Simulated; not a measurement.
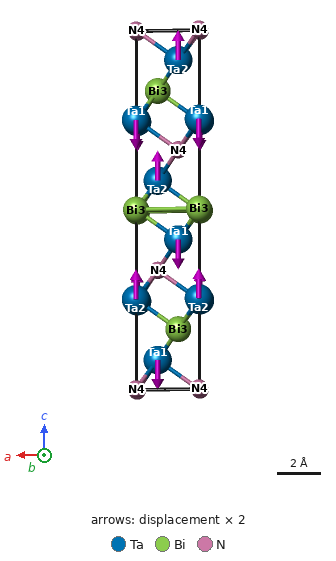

A relaxation of solid Ta2BiN (a generated structure, set up in R-3m) (coarse preliminary run). The starting structure is drawn; purple arrows show the displacements (the part carried along by the change of the cell is left out), 2 times their true length.

Style: ball-and-stick. Shown: the conventional cell (3 times the calculation's cell), from a free direction. Lengths and directions refer to the drawn axes.

The calculation used DFT PBEsol, scalar-relativistic, plane waves, PAW. Set-up: plane-wave cutoff 420 eV; k-point mesh 6 × 6 × 6; occupations gaussian; smearing width 0.1 eV; no spin polarisation; cell and atoms relaxed; force threshold 0.05 eV/Å; at most 80 steps.

Question: Atoms of which element are displaced furthest, and by how much?

Answer: Tantalum: up to 0.70 Å, against 0.00 Å for bismuth.

Question: What happened in the run?

Answer: The largest moves relative to the cell, 0.70 Å, are those of Ta1 and Ta2. Ta1 goes along −c. Bi and N stay in place. The drawn cell changes as follows: a = b 3.421 → 3.377 Å (−1.3 %), c 16.760 → 20.049 Å (+19.6 %); the volume changes by +16.6 %. Among the contacts that change: Ta1–Ta2 3.421 → 2.748 Å, Ta1–Bi3 2.419 → 3.072 Å, Ta1–N4 2.419 → 2.177 Å, Bi3–Bi3 3.421 → 3.377 Å. New bonds form: Ta1–Ta2 (3.42 → 2.75 Å). Bond angles that change, for instance: Bi3–Ta1–N4 180.0° → 155.8°, Bi3–Ta1–Bi3 90.0° → 66.7°, N4–Ta1–N4 90.0° → 101.7°. The space group stays R-3m (No. 166). The energy falls by 9.907 eV per cell of the calculation in 7 accepted moves (9 points after the start). Largest force component: 12 eV/Å at the start, 0.00026 eV/Å at the end. Pressure: 68.86 GPa at the start and 0.16 GPa at the end. At 2 points the geometry stayed and the basis and grid were re-selected for the new cell (energy shift of 63.7 meV per cell of the calculation at most each time).

The PBEsol cell relaxation behind this (4 atoms in its input) took 17 s of wall time on one thread (processor not recorded). The program was a development build.
